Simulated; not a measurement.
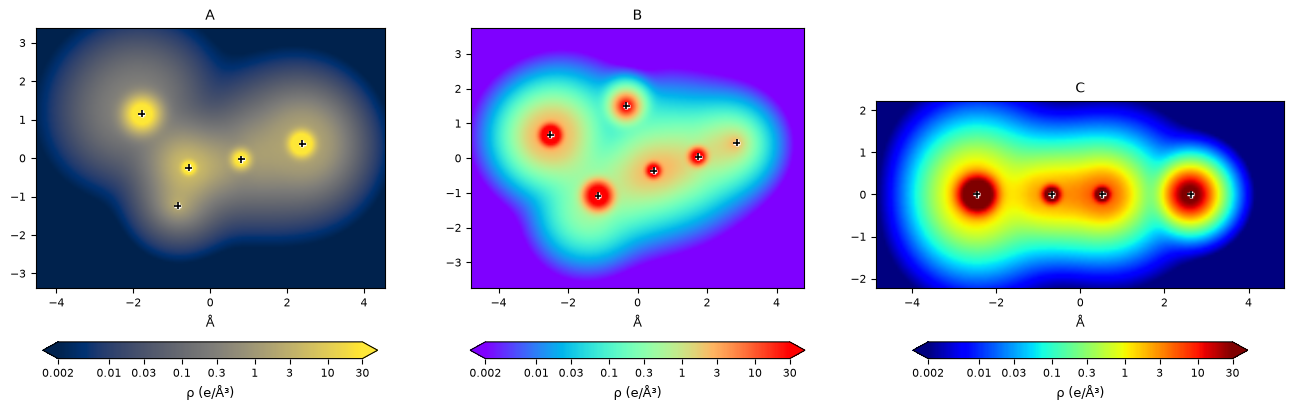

The total electron density of 3 systems, each on a plane through atoms (crosses mark nuclei in the plane).

Method: isolated molecule in a Gaussian basis; Kohn-Sham density functional theory, functional PBE0.

System 1: CH₃BClLiSi, the plane of atoms C1, Li4 and B2. Geometry: B3LYP/6-31G*.

```xyz
8

C    -1.8831    0.8452    0.2985
B    -2.9545    1.5489   -0.0985
Cl   -0.1606    0.0643    2.8182
Li   -2.0510    1.3329    2.2619
Si   -0.4568   -0.1309    0.6169
H    -3.8997    2.1772   -0.4093
H     0.8611    0.3299    0.1130
H    -0.5441   -1.6058    0.4738
```

System 2: CNNaSe, a plane that holds the molecular axis. Geometry: BLYP-D3(BJ)/def2-SVP.

```xyz
4

C     0.0000    0.0000   -0.6841
N     0.0000    0.0000    0.5191
Na    0.0000    0.0000    2.6247
Se    0.0000    0.0000   -2.4597
```

System 3: AlBHNS (SMILES [Al][NH]B=S), the molecular plane. Geometry: r2SCAN-D4/def2-SVP.

```xyz
5

Al   -0.3018    0.8332    0.6421
B    -2.3964   -0.9796    1.3029
N    -1.0310   -0.7755    1.2444
S    -4.0269   -1.0887    1.3217
H    -0.4486   -1.5585    1.5504
```

### Which map belongs to which system?

Panel A is system 3, AlBHNS: the plane holds Al, B, N, S and H. B–N (1.38 Å): the density is about 2 e/Å³ at the midpoint. Panel B is system 1, CH₃BClLiSi: the plane holds C, B, Cl, Li, Si and H. C–B (1.34 Å): ρ is about 1.9 e/Å³ halfway. Panel C is system 2, CNNaSe: the plane holds C, N, Na and Se. C–N (1.20 Å): ρ is about 3.2 e/Å³ halfway.

Run times: 3 timed runs behind this (inputs of 4 to 8 atoms) took 15 to 24 s of wall time each, on one thread of AMD EPYC (Zen 3). Launch command: `dft run input.yaml --threads 1 --pin off --max-ram 2610MiB --events-out events.jsonl --progress --plain --runs-dir runs`. The hosts were shared, and the program was a development build.
